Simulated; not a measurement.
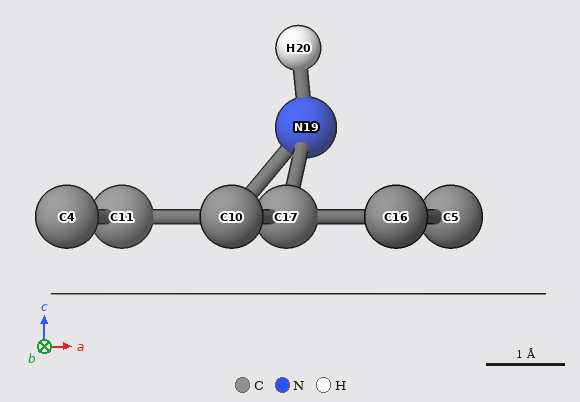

A slab of composition HC18N, before the relaxation. A ball-and-stick model of the cell of the calculation, outlined in the plane, without the vacuum (origin shifted), seen along the b axis.

It is NH on graphene monolayer, set down by a guess. The run was meant to prepare an end point of a later path (molecule hop) calculation, from a guessed geometry; whether the relaxed structure still is that end point isn't judged here.

Level of theory: DFT PBE, scalar-relativistic, plane waves, PAW.

Input
```yaml
crystal:
  lattice:
    - [7.398, 0.0, 0.0]
    - [-3.699, 6.406856, 0.0]
    - [0.0, 0.0, 12.0]
  atoms:
    - { symbol: C, position: [0.0, 0.0, 0.0833333] }
    - { symbol: C, position: [0.2222222, 0.1111111, 0.0833333] }
    - { symbol: C, position: [0.0, 0.3333333, 0.0833333] }
    - { symbol: C, position: [0.2222222, 0.4444444, 0.0833333] }
    - { symbol: C, position: [0.0, 0.6666667, 0.0833333] }
    - { symbol: C, position: [0.2222222, 0.7777778, 0.0833333] }
    - { symbol: C, position: [0.3333333, 0.0, 0.0833333] }
    - { symbol: C, position: [0.5555556, 0.1111111, 0.0833333] }
    - { symbol: C, position: [0.3333333, 0.3333333, 0.0833333] }
    - { symbol: C, position: [0.5555556, 0.4444444, 0.0833333] }
    - { symbol: C, position: [0.3333333, 0.6666667, 0.0833333] }
    - { symbol: C, position: [0.5555556, 0.7777778, 0.0833333] }
    - { symbol: C, position: [0.6666667, 0.0, 0.0833333] }
    - { symbol: C, position: [0.8888889, 0.1111111, 0.0833333] }
    - { symbol: C, position: [0.6666667, 0.3333333, 0.0833333] }
    - { symbol: C, position: [0.8888889, 0.4444444, 0.0833333] }
    - { symbol: C, position: [0.6666667, 0.6666667, 0.0833333] }
    - { symbol: C, position: [0.8888889, 0.7777778, 0.0833333] }
    - { symbol: "N", position: [0.7065344, 0.8546731, 0.18] }
    - { symbol: H, position: [0.6909292, 0.8466034, 0.2658333] }
basis:
  ecutwfc: 420.0
kpoints:
  mp_grid: { grid: [2, 2, 1] }
hamiltonian:
  xc: pbe
scf:
  occupations: { method: fermi_dirac, width: 0.05 }
  lower_state_search: "off"
relax:
  f_tol: 0.03
  max_steps: 60
  adjacent_minimum: "off"
```

Launched with:
```bash
dft run input.yaml --threads 1 --pin off --max-ram 3072MiB --backend cpu --events-out ev --progress --plain --runs-dir out
```

Q: Predict the outcome.

A: The energy falls by 5.252 eV per cell of the calculation in 13 geometry steps. The largest force component goes from 6.6 to 0.01 eV/Å. The largest move relative to the structure's centre is that of H20, 1.55 Å at 83° to the normal (−c side). By element the largest moves are H 1.55 Å, N 0.81 Å, C 0.34 Å. The lattice vectors keep their values. Some distances before and after: C17–N19 1.720 → 2.465 Å, C14–N19 2.051 → 2.465 Å, C13–N19 1.705 → 1.493 Å, C12–C13 1.424 → 1.519 Å. Among the angles between lasting bonds that change: C17–C12–N19 71.7° → 112.7°, C14–C13–N19 81.4° → 112.7°, C12–N19–H20 134.6° → 107.6°. Cost: 39 s on 1 thread of AMD EPYC 9R45 96-Core Processor (Zen 5), on a shared host, peak memory 0.71 GiB.

Final geometry:

```
C N H
1.0
     7.39800    0.00000    0.00000
    -3.69900    6.40686    0.00000
     0.00000    0.00000   12.00000
C N H
18 1 1
Cartesian
  -3.5863 6.3960 0.9701
  1.3526 0.6987 0.9144
  -1.1049 2.1136 0.9022
  0.1157 2.8212 0.9024
  -2.3464 4.2356 0.9142
  -1.1062 4.9462 0.9653
  -1.1062 6.3949 0.9653
  3.7922 0.7014 1.0040
  1.3534 2.1074 0.9082
  2.5941 2.8205 0.9017
  0.0931 4.2328 1.0035
  1.3550 4.9112 1.3101
  5.0539 0.0230 1.3105
  6.3167 0.7057 1.0049
  3.8147 2.1131 0.9026
  5.0525 2.8269 0.9083
  2.6177 4.2285 1.0041
  3.8117 4.9452 0.9698
  1.4062 5.6700 2.5943
  0.4589 5.6697 2.9940
```

The end point in the same view:

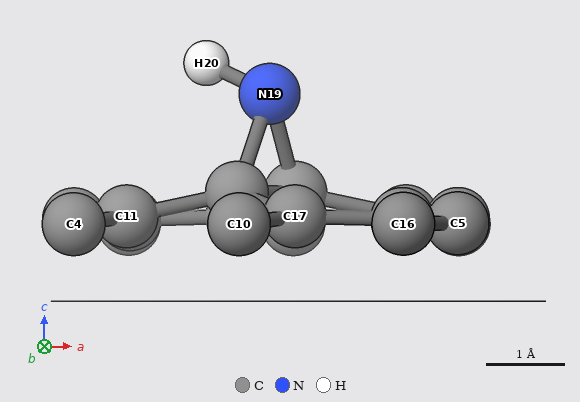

Limits of the set-up: the periodic images lie only 7.4 Å apart, so the values are limited by the cell's size.
